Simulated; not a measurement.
# BH₃OZn: trial inputs and their diagnosis

Aim: try 3 inputs for BH₃OZn as typed, read how each ends, and find what has to change.

Method: the settings change from run to run; program: unnamed code, Gaussian basis.

## 1. The relaxed structure

The geometry comes from an earlier relaxation with PBE0-D4 in a triple-zeta def2 set; it is a stationary point.

SMILES `[BH2][Zn][OH]`, 6 atoms, charge 0, spin multiplicity 1.

Atoms are counted from 1 here; the program's logs count them from 0.

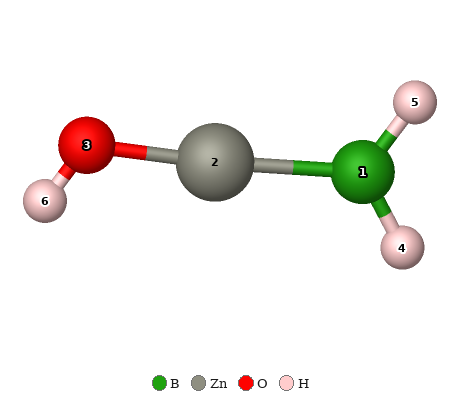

The structure; boron green, zinc grey, oxygen red, hydrogen pink; atoms are numbered from 1 in the order of the file.

## 2. Attempt 1

Input file in.yaml:

```yaml
crystal:
  periodic: [false, false, false]
  atoms:
    - {symbol: B, position_ang: [-1.105582, 0.409385, -0.906529]}
    - {symbol: Zn, position_ang: [0.421094, -0.026509, 0.368434]}
    - {symbol: Xx, position_ang: [1.765417, -0.289779, 1.509982]}
    - {symbol: H, position_ang: [-1.663866, -0.437195, -1.543047]}
    - {symbol: H, position_ang: [-1.498497, 1.529226, -1.064790]}
    - {symbol: H, position_ang: [2.081444, -1.185128, 1.635950]}
basis:
  gaussian: {orbitals: aug-cc-pVDZ}
hamiltonian: {xc: {name: PBE-QIDH}}
output: {forces: true}
```

The run is started by

```
dft run in.yaml --threads 2 --pin off --events-out ev --progress --plain --max-ram 4352MiB
```

Output:

```text
Error: YAML parse error: error: line 6 column 16: `Xx` is not an element symbol (H … Og, case-exact)
 --> <input>:6:16
  |
4 |     - {symbol: B, position_ang: [-1.105582, 0.409385, -0.906529]}
5 |     - {symbol: Zn, position_ang: [0.421094, -0.026509, 0.368434]}
6 |     - {symbol: Xx, position_ang: [1.765417, -0.289779, 1.509982]}
  |                ^ `Xx` is not an element symbol (H … Og, case-exact)
7 |     - {symbol: H, position_ang: [-1.663866, -0.437195, -1.543047]}
8 |     - {symbol: H, position_ang: [-1.498497, 1.529226, -1.064790]}
  |
```

Wall time 0.05 s (2 threads of Arm Neoverse V1, shared host).

**Diagnosis.** Refused before any calculation. An element symbol is wrong. Fix: correct the symbol.

## 3. Attempt 2

Input file in.yaml:

```yaml
crystal:
  periodic: [false, false, false]
  atoms:
    - {symbol: D, position_ang: [-1.105582, 0.409385, -0.906529]}
    - {symbol: Zn, position_ang: [0.421094, -0.026509, 0.368434]}
    - {symbol: O, position_ang: [1.765417, -0.289779, 1.509982]}
    - {symbol: H, position_ang: [-1.663866, -0.437195, -1.543047]}
    - {symbol: H, position_ang: [-1.498497, 1.529226, -1.064790]}
    - {symbol: H, position_ang: [2.081444, -1.185128, 1.635950]}
basis:
  gaussian: {orbitals: def2-SVPD}
total_charge: -1
magnetization: {spin_polarized: true, initial_magnetization: 1}
hamiltonian: {xc: {name: B3LYP}, dispersion: d4}
accuracy: high
```

Launched as before.

Output:

```text
Error: YAML parse error: error: line 4 column 16: `D` is not an element symbol (H … Og, case-exact)
 --> <input>:4:16
  |
2 |   periodic: [false, false, false]
3 |   atoms:
4 |     - {symbol: D, position_ang: [-1.105582, 0.409385, -0.906529]}
  |                ^ `D` is not an element symbol (H … Og, case-exact)
5 |     - {symbol: Zn, position_ang: [0.421094, -0.026509, 0.368434]}
6 |     - {symbol: O, position_ang: [1.765417, -0.289779, 1.509982]}
  |
```

Run time: 0.05 s. Hardware: 2 threads of Arm Neoverse V1, shared host.

**Diagnosis.** The program refused the input. An element symbol is wrong. It also asks for charge -1 and multiplicity 2, another species or state than the molecule above. Cure: correct the symbol, and set charge and spin to those of the species named.

## 4. Attempt 3

Input file in.yaml:

```yaml
crystal:
  periodic: [false, false, false]
  atoms:
    - {symbol: B, position_ang: [-1.105582, 0.409385, -0.906529]}
    - {symbol: Zn, position_ang: [0.421094, -0.026509, 0.368434]}
    - {symbol: O, position_ang: [1.765417, -0.289779, 1.509982]}
    - {symbol: H, position_ang: [-1.663866, -0.437195, -1.543047]}
    - {symbol: H, position_ang: [-1.498497, 1.529226, -1.064790]}
    - {symbol: H, position_ang: [2.081444, -1.185128, 1.635950]}
basis:
  gaussian: {orbitals: def2-TZVPP}
hamiltonian: {xc: {name: TPSS}, dispersion: d4}
scf: {lower_state_search: off}
```

Same command.

Output:

```text
Error: YAML parse error: error: line 12 column 19: hamiltonian.xc: no functional is named "TPSS"; the names, which are not case-sensitive, are SVWN5, SPW92, PBE, PBE0, PBEsol, revPBE, revPBE0, RPBE, rPW86-PBE, HSE06, wPBEh, LC-wPBE, HISS, HF, BLYP, B3LYP, B3LYP5, BHLYP, CAM-B3LYP, r2SCAN, r2SCANh, r2SCAN0, r2SCAN50, B97, wB97, wB97X, wB97X-V, B97M-V, wB97M-V, B2PLYP, B2GP-PLYP, PBE0-DH, PBE-QIDH
  --> <input>:12:19
   |
10 | basis:
11 |   gaussian: {orbitals: def2-TZVPP}
12 | hamiltonian: {xc: {name: TPSS}, dispersion: d4}
   |                   ^ hamiltonian.xc: no functional is named "TPSS"; the names, which are not case-sensitive, are SVWN5, SPW92, PBE, PBE0, PBEsol, revPBE, revPBE0, RPBE, rPW86-PBE, HSE06, wPBEh, LC-wPBE, HISS, HF, BLYP, B3LYP, B3LYP5, BHLYP, CAM-B3LYP, r2SCAN, r2SCANh, r2SCAN0, r2SCAN50, B97, wB97, wB97X, wB97X-V, B97M-V, wB97M-V, B2PLYP, B2GP-PLYP, PBE0-DH, PBE-QIDH
13 | scf: {lower_state_search: off}
   |
```

It took 0.05 s on 2 threads of Arm Neoverse V1, shared host.

**Diagnosis.** The program refused the input. The method's name isn't one that the program takes here. To mend it, name a functional that the program knows.

## 5. How the tries ended

| attempt | level | ended | cause | time |
| --- | --- | --- | --- | --- |
| 1 | PBE-QIDH/aug-cc-pVDZ | refused | an element symbol is wrong | 0.05 s |
| 2 | B3LYP/def2-SVPD | refused | an element symbol is wrong | 0.05 s |
| 3 | TPSS/def2-TZVPP | refused | the method's name isn't one that the program takes here | 0.05 s |

**Reading.** 3 refused. A refusal costs next to no computing time.
